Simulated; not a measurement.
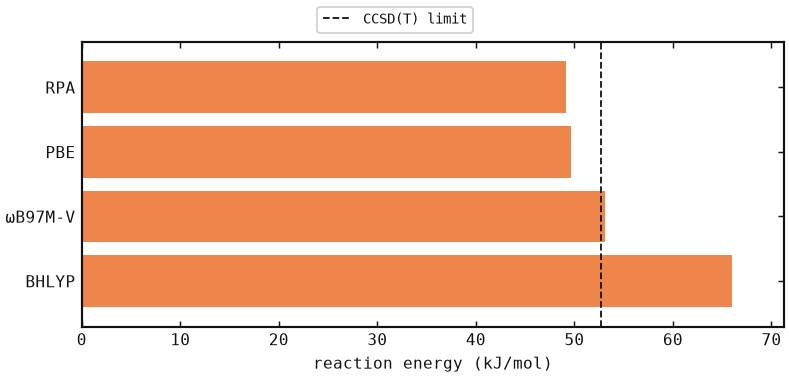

Electronic reaction energy of AlBNH₅O (B[O][AlH][NH2]) + C₂H₇N (CNC) → C₂H₉AlN₂ (C[N](C)[AlH][NH2]) + BH₃O (BO) (SMILES in brackets) at several levels (functionals in def2-TZVPP unless a basis is named), isolated molecules at PBE0-D4 triple-zeta geometries, minima by their frequencies, no zero-point or thermal terms. The line is frozen-core CCSD(T) at the basis limit (MP2 extrapolated from triple and quadruple zeta, plus CCSD(T) less MP2 in a smaller set). RPA holds a correlation term that converges slowly with the basis, so part of the distance to the limit is basis error. No dispersion term is added to PBE and BHLYP.

> What do zero-point energy and temperature add?

Zero-point change −0.8 kJ/mol; at 298.15 K and 1 bar the CCSD(T) limit plus thermal terms gives an enthalpy of reaction of 51.7 and a free energy of 57.2 kJ/mol (harmonic PBE0-D4 modes, ideal gas).

> Which level comes closest to the line (CCSD(T) limit), and which misses most?

Closest ωB97M-V (53.1 kJ/mol), against 52.7 kJ/mol; farthest BHLYP (66.0 kJ/mol).

Caveats: one conformer of each flexible molecule.
